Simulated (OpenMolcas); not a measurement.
**One shape, several levels: CH4BS (SMILES [BH]SC)**

We compute a comparison of 6 runs (UHF/STO-3G, UB3LYP/6-31G, UB3LYP/6-31G*, UPBE0/def2-SVP, ROMP2/cc-pVDZ) of CH4BS. 

The results are computed with OpenMolcas 26.06.

7 further runs of the same task are left out: 7 set aside as unsound or not needed.

## Step 1: Starting point

CH4BS: 7 atoms, total charge 0, spin state doublet. SMILES: `[BH]SC`. The shape is that of a GFN2-xTB optimisation. This is one conformer, not always the lowest.

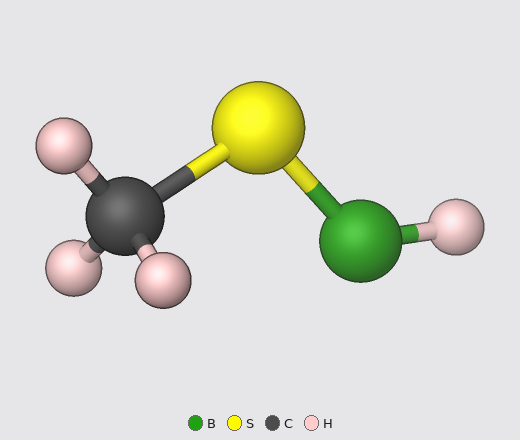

Viewed from a chosen angle; boron green, sulfur yellow, carbon dark grey, hydrogen pink.

## Step 2: Energy and gradient at UHF/STO-3G (run 1)

Contents of calc.input:

```
>>> EXPORT MOLCAS_PRINT=2
&GATEWAY
BasLib = $CurrDir
Coord
7
angstrom
B       -1.704520      -0.370370      -0.327470
S       -0.280580      -0.951870       0.395930
C        1.000390       0.374800       0.113830
H       -2.739450      -0.884260      -0.381960
H        1.216570       0.433990      -0.947150
H        0.621480       1.320500       0.483530
H        1.886100       0.077210       0.663290
Basis = STO-3G
Group = NoSym
&SEWARD
&SCF
UHF
Spin = 2
Thresholds = 1e-10 1e-07 1e-07 1e-05
PrOrbitals = 1 2
&ALASKA
```

The basis set STO-3G is read from a file made from the Basis Set Exchange's data (not shown).

Started as:

```
$ export MOLCAS_MEM=1860
$ pymolcas calc.input > calc.log
```

The log of the run:

```text
--- Start Module: gateway ---
[...]
--- Stop Module: gateway /rc=_RC_ALL_IS_WELL_ ---
[...]
      Basis functions           23
[...]
--- Start Module: scf ---
[...]
       Convergence after  17 Iterations
[...]
::    Total SCF energy                               -457.2238624033
[...]
      Total spin, S                                     0.5063745722
[...]
      Total electronic charge=   31.000000
      Total            charge=   -0.000000
[...]
      Dipole Moment (debye):
      Origin of the operator (angstrom)=   -0.2498   -0.4924    0.1734
                   X=  9.4169E-01               Y=  7.8081E-01               Z= -1.0786E-01           Total=  1.2280E+00
      Quadrupole Moment (debye*angstrom):
[...]
--- Stop Module: scf /rc=_RC_ALL_IS_WELL_ ---
--- Start Module: alaska ---
[...]
 *              Molecular gradients               *
 **************************************************
  Irreducible representation: a
 ------------------------------------------------------------------------------------------
                              X                       Y                       Z
 ------------------------------------------------------------------------------------------
  B1                1.00207112581110E-02   -1.75379002063254E-02    1.18579226277022E-02
  S2               -3.00442698895014E-02   -3.26924729440137E-03   -7.74338674964881E-03
  C3                3.41259030911765E-02    2.77556973159045E-02   -2.78019159597109E-03
  H4               -3.16360201789090E-03    4.54864968595237E-03   -3.19211273445480E-03
  H5               -3.98434362678168E-03   -4.68208402530335E-03   -2.77280465500684E-04
  H6               -4.83344908501282E-03   -3.66326493441838E-03    1.31872072621286E-03
  H7               -2.12094973008892E-03   -3.15185054135114E-03    8.16328191654003E-04
 ------------------------------------------------------------------------------------------
--- Stop Module: alaska /rc=_RC_ALL_IS_WELL_ ---
[...]
```

It took 2.1 s on 1 thread of Arm Neoverse V1, shared host; peak memory 0.37 GiB.

## Step 3: Energy and forces at UB3LYP/6-31G (run 2)

Contents of run.input:

```
* CH4BS Kohn-Sham DFT
>>> EXPORT MOLCAS_PRINT=2

&GATEWAY
 BasLib = $CurrDir
 Coord
 7
 angstrom
 B       -1.704520      -0.370370      -0.327470
 S       -0.280580      -0.951870       0.395930
 C        1.000390       0.374800       0.113830
 H       -2.739450      -0.884260      -0.381960
 H        1.216570       0.433990      -0.947150
 H        0.621480       1.320500       0.483530
 H        1.886100       0.077210       0.663290
 Basis = 6-31G
 Group = NoSym

&SEWARD
 GridInput
 Grid=UltraFine
 End of Grid

&SCF
 UHF
 Spin = 2
 KSDFT = B3LYP
 Thresholds = 1e-10 1e-07 1e-07 1e-05
 PrOrbitals = 1 2

&ALASKA
```

The basis set 6-31G is read from a file made from the Basis Set Exchange's data (not shown).

Started as:

```
$ export MOLCAS_MEM=1860
$ pymolcas run.input > run.log
```

The log of the run:

```text
--- Start Module: gateway ---
[...]
--- Stop Module: gateway /rc=_RC_ALL_IS_WELL_ ---
[...]
      Basis functions           39
[...]
--- Start Module: scf ---
[...]
       Convergence after  14 Iterations
[...]
::    Total KS-DFT energy                            -463.4481665518
[...]
      Total spin, S                                     0.5019317156
[...]
      Total electronic charge=   31.000000
      Total            charge=   -0.000000
[...]
      Dipole Moment (debye):
      Origin of the operator (angstrom)=   -0.2498   -0.4924    0.1734
                   X=  1.3011E+00               Y=  1.0069E+00               Z= -1.2496E-01           Total=  1.6500E+00
      Quadrupole Moment (debye*angstrom):
[...]
--- Stop Module: scf /rc=_RC_ALL_IS_WELL_ ---
[...]
--- Start Module: alaska ---
[...]
 *              Molecular gradients               *
 **************************************************
  Irreducible representation: a
 ------------------------------------------------------------------------------------------
                              X                       Y                       Z
 ------------------------------------------------------------------------------------------
  B1                2.45560867361947E-02   -2.24003055675830E-02    1.85048908679111E-02
  S2               -2.50348996528724E-02    2.67871831526545E-02   -2.11782211553455E-02
  C3               -8.14384388219835E-03   -7.18967528226866E-03    1.76899966162436E-03
  H4                1.33477615965387E-02    7.60996576887263E-03    3.12840974436679E-04
  H5               -1.47026029131736E-03   -1.37373802526891E-03    3.35018185927582E-03
  H6                3.67539803986960E-04   -3.92872648301656E-03   -7.93389434550429E-04
  H7               -3.62238431035644E-03    4.95296436608395E-04   -1.96530277334106E-03
 ------------------------------------------------------------------------------------------
--- Stop Module: alaska /rc=_RC_ALL_IS_WELL_ ---
[...]
```

Run time: 18 s. Hardware: 1 thread of Arm Neoverse V1, shared host; peak memory 0.37 GiB.

## Step 4: Energy and gradient at UB3LYP/6-31G(d) (spherical functions) (run 3)

Contents of job.input:

```
&GATEWAY
BasLib=$CurrDir
Coord
7
angstrom
B       -1.704520      -0.370370      -0.327470
S       -0.280580      -0.951870       0.395930
C        1.000390       0.374800       0.113830
H       -2.739450      -0.884260      -0.381960
H        1.216570       0.433990      -0.947150
H        0.621480       1.320500       0.483530
H        1.886100       0.077210       0.663290
Basis=6-31Gs
Group=NoSym
&SEWARD
GridInput
Grid=UltraFine
End of Grid
&SCF
UHF
Spin=2
KSDFT=B3LYP
Thresholds=1e-10 1e-07 1e-07 1e-05
PrOrbitals=1 1
&ALASKA
```

The basis set 6-31G* is read from a file made from the Basis Set Exchange's data (not shown).

Started as:

```
$ export MOLCAS_MEM=1860
$ pymolcas job.input > job.log
```

The log of the run:

```text
--- Start Module: gateway ---
[...]
--- Stop Module: gateway /rc=_RC_ALL_IS_WELL_ ---
[...]
      Basis functions           54
[...]
--- Start Module: scf ---
[...]
       Convergence after  16 Iterations
[...]
::    Total KS-DFT energy                            -463.4918845941
[...]
      Total spin, S                                     0.5019938967
[...]
      Total electronic charge=   31.000000
      Total            charge=   -0.000000
[...]
      Dipole Moment (debye):
      Origin of the operator (angstrom)=   -0.2498   -0.4924    0.1734
                   X=  1.3172E+00               Y=  8.5986E-01               Z= -4.4514E-02           Total=  1.5736E+00
      Quadrupole Moment (debye*angstrom):
[...]
--- Stop Module: scf /rc=_RC_ALL_IS_WELL_ ---
[...]
--- Start Module: alaska ---
[...]
 *              Molecular gradients               *
 **************************************************
  Irreducible representation: a
 ------------------------------------------------------------------------------------------
                              X                       Y                       Z
 ------------------------------------------------------------------------------------------
  B1                4.14928218453348E-03   -1.50355855789774E-02    8.70102980955867E-03
  S2               -1.97461047809702E-02    6.12386422234223E-03   -9.19979183556929E-03
  C3                6.59686258811298E-03    5.87720182109930E-03   -2.98383174118122E-04
  H4                1.47435984040825E-02    7.60969112918031E-03    7.07793298296844E-04
  H5               -1.59411946430177E-03   -1.14304985713604E-03    3.97088336492146E-03
  H6                6.67087289999868E-04   -4.29540309356646E-03   -1.23166509354666E-03
  H7               -4.81660622139346E-03    8.63281356990320E-04   -2.64986636954490E-03
 ------------------------------------------------------------------------------------------
--- Stop Module: alaska /rc=_RC_ALL_IS_WELL_ ---
[...]
```

It took 27 s on 1 thread of Arm Neoverse V1, shared host; peak memory 0.39 GiB.

Runs 4 to 5 aren't shown in full; the table further down has their settings and results.

## Step 5: A single-point energy at ROMP2/cc-pVDZ (Cholesky decomposition) (run 6)

Contents of coord.xyz:

```xyz
7

B     -1.704520    -0.370370    -0.327470
S     -0.280580    -0.951870     0.395930
C      1.000390     0.374800     0.113830
H     -2.739450    -0.884260    -0.381960
H      1.216570     0.433990    -0.947150
H      0.621480     1.320500     0.483530
H      1.886100     0.077210     0.663290
```

Contents of calc.input:

```
* CH4BS ROMP2
&gateway
coord
coord.xyz
basis
cc-pVDZ
group
NoSym
&seward
high
&scf
uhf
spin
2
prorbitals
1 2
&rasscf
fileorb
$Project.UnaOrb
spin
2
nactel
1 0 0
inactive
15
ras2
1
outorbitals
Canonical
orblisting
Nothing
&caspt2
ipea
0.0
frozen
7
```

Started as:

```
$ export MOLCAS_MEM=1860
$ pymolcas calc.input > calc.log
```

The log of the run:

```text
--- Start Module: gateway ---
[...]
--- Stop Module: gateway /rc=_RC_ALL_IS_WELL_ ---
[...]
      Basis functions           66
[...]
       Convergence after  13 Iterations
[...]
::    Total SCF energy                               -462.3689901775
[...]
      Total spin, S                                     0.5058304552
[...]
--- Start Module: rasscf ---
[...]
      Number of active orbitals                  1
[...]
      Spin quantum number                      0.5
[...]
      Active orbitals                            1
[...]
      Number of CSFs                             1
[...]
      Number of root(s) required                 1
[...]
      Convergence after  8 iterations
[...]
      printout of CI-coefficients larger than  0.05 for root  1
      energy=    -462.366789
      conf/sym  1     Coeff  Weight
             1  u   1.00000 1.00000
      Natural orbitals and occupation numbers for root  1
      sym 1:   1.000000
      ************************************************************************************************************************
      *                                                    Final results                                                     *
[...]
::    RASSCF root number  1 Total energy:   -462.36678890
[...]
      Total electronic charge=   31.000000
      Total            charge=   -0.000000
[...]
      Dipole Moment (debye):
      Origin of the operator (angstrom)=   -0.2498   -0.4924    0.1734
                   X=  1.2606E+00               Y=  8.8211E-01               Z= -6.6620E-02           Total=  1.5400E+00
      Quadrupole Moment (debye*angstrom):
[...]
--- Stop Module: rasscf /rc=_RC_ALL_IS_WELL_ ---
[...]
--- Start Module: caspt2 ---
[...]
 ###    WARNING: User changed nr of frozen orbitals.                         ###
 ###############################################################################
[...]
      E2 (Variational):          -0.3477041494
      Total energy:            -462.7144930517
[...]
      Reference weight:           0.87264
[...]
::    CASPT2 Root  1     Total energy:   -462.71449305
[...]
--- Stop Module: caspt2 /rc=_RC_ALL_IS_WELL_ ---
[...]
```

It took 9.3 s on 1 thread of Arm Neoverse V1, shared host.

## Step 6: Overview of the runs

```
run                                   level  integration grid  Cartesian functions  energy (Eh)  dipole moment (D)  HOMO energy (eV)  LUMO energy (eV)  wall time
  1                              UHF/STO-3G                 –                   no  -457.223862               1.23             -6.56              7.42      2.1 s
  2                            UB3LYP/6-31G         UltraFine                   no  -463.448167               1.65             -5.15             -1.48       18 s
  3     UB3LYP/6-31G* (spherical functions)         UltraFine                   no  -463.491885               1.57             -5.15             -1.55       27 s
  4     UB3LYP/6-31G* (Cartesian functions)         UltraFine                  yes  -463.495914               1.57             -5.15             -1.55       29 s
  5                          UPBE0/def2-SVP         UltraFine                   no  -463.092219               1.61             -5.63             -1.44       30 s
  6  ROMP2/cc-pVDZ (Cholesky decomposition)                 –                   no  -462.714493                  –                 –                 –      9.3 s
```

## Step 7: Outcome

| quantity | value |
| --- | --- |
| run 6: total energy | -462.71449 Eh |

Over runs 1, 2, 3, 4, 5 the dipole moment (its size) runs from 1.23 D (UHF/STO-3G) to 1.65 D (UB3LYP/6-31G). The two ends differ in method and basis. Totals of different functionals can't be ranked against each other. In run 1 the basis is minimal, so the values are rough. All runs together took 1.9 min, the longest 30 s.
